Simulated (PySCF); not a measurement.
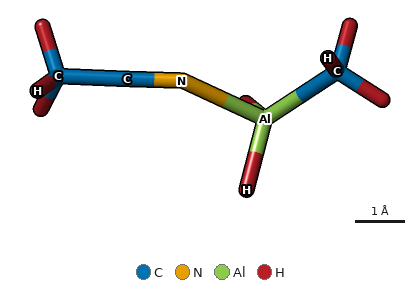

**Figure 1.** The structure as given in the input (stick view, seen at a tilt). Sticks mark near contacts. Bond lengths as drawn: Al–C 2.00 Å, Al–H 1.57 Å, Al–N 2.01 Å, C–C 1.42 Å, C–H 1.09 to 1.10 Å and C–N 1.15 Å.

**Run report: C₃H₈AlN, NMR shielding calculation**

The run: NMR shielding calculation of C₃H₈AlN, SMILES CC#[N+][AlH2-][CH3]. Method and program: GIAO HCTH407/3-21G NMR shielding, non-relativistic, gas phase (PySCF 2.14.0).

The run did not end well. The geometry comes from this level: GFN2-xTB.

**Input file**
```
{"job": {"kind": "nmr", "xc": "HCTH407", "basis": "3-21G", "pop": true, "scf": {"conv": 1e-15, "max_cycle": 5}}, "charge": 0, "multiplicity": 1}
C      2.822218     0.382430     0.961472
C      1.466243     0.145368     0.594386
N      0.374167    -0.060290     0.312400
Al    -1.186785     0.441281    -0.847825
C     -2.611181    -0.910835    -0.493775
H      3.217872     1.195724     0.353213
H      3.412898    -0.517619     0.791184
H      2.874855     0.658473     2.014586
H     -0.323495     0.363647    -2.160749
H     -1.282880     1.894335    -0.263308
H     -3.611359    -0.525823    -0.730669
H     -2.493011    -1.819116    -1.098108
H     -2.663931    -1.247088     0.549465
```

The first line tells a small driver script what to run in PySCF; the rest is the geometry in Å.

Run on 1 CPU thread, shared host.

Command:
```bash
OMP_NUM_THREADS=1 python <driver script> task.json out
```

**Output**
```
final grid: 99488 points
cycle   1  E = -413.9346705711  dE = -3.247e-02  |g| = 6.001e-01  |ddm| = 3.278e+00
cycle   2  E = -413.5574713563  dE =  3.772e-01  |g| = 1.376e+00  |ddm| = 1.786e+00
cycle   3  E = -414.0068675780  dE = -4.494e-01  |g| = 3.552e-01  |ddm| = 1.285e+00
cycle   4  E = -414.0354431770  dE = -2.858e-02  |g| = 6.365e-02  |ddm| = 3.212e-01
cycle   5  E = -414.0364811025  dE = -1.038e-03  |g| = 1.549e-02  |ddm| = 8.745e-02
SCF not converged, last energy = -414.0364811025
```

**What the run reported**

| quantity | value |
| --- | --- |
| outcome | not converged |
| total energy | −414.036481 hartree |
| HOMO | −5.69 eV |
| LUMO | −1.76 eV |
| dipole moment | 7.17 D |
| wall time | 3 s |
| peak memory | 0.42 GiB |

**What went wrong**

Some settings of this run were drawn to be unusual or wrong. The run did not converge. At least one of its steps failed, so the values that rest on that step are not results.

Hardware used: one thread of Arm Neoverse N1. The machine was shared with other jobs.
